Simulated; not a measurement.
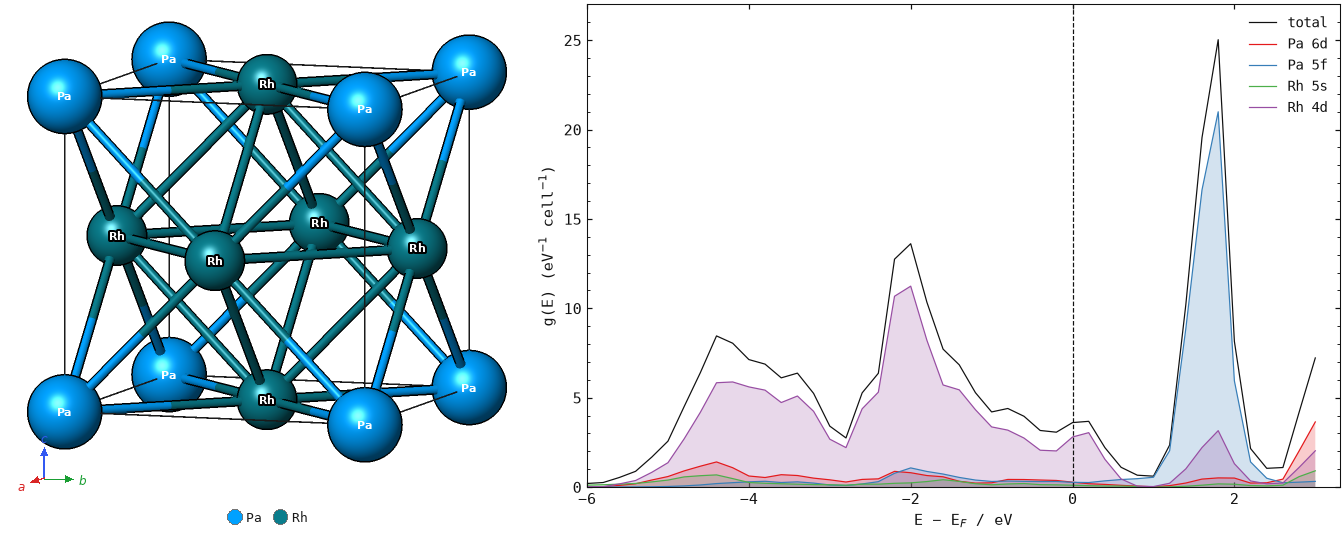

Density of states, beside the structure. Energies are counted from the Fermi level. The partial curves are projected on atomic shells.

System: PaRh3, space group Pm-3m, 4 atoms in the cell.

Level of theory: DFT, LDA, all-electron LAPW, scalar-relativistic, no spin polarisation, 10×10×10 k mesh, Fermi-Dirac smearing of 0.08 eV.

> Metal or insulator, and how many states lie at the Fermi level?

It is a metal. The density of states at the Fermi level is about 3.4 per eV and cell (mean within 0.25 eV), or 0.86 per atom.

> Where is the tallest peak in the window, and which states make it?

The tallest peak in the window is at 1.8 eV; by projected weight it is Pa 5f (85 %) and Rh 4d (15 %).

> Where is the centre of the Pa 5f band?

Over the range shown, the centre of the Pa 5f weight lies 1.2 eV above the Fermi level, and about 15 % of the shell is filled.

> Which states dominate at the Fermi level?

By projected weight, the states within 0.3 eV of the Fermi level are Rh 4d (75 %).

The cell is at −10 GPa in this functional. Spin-orbit coupling is left out, which matters for Pa.

A run of the calculation behind this (4 atoms in its input) needed 1.8 min (wall time) on one thread (processor not recorded). The program was a development build.
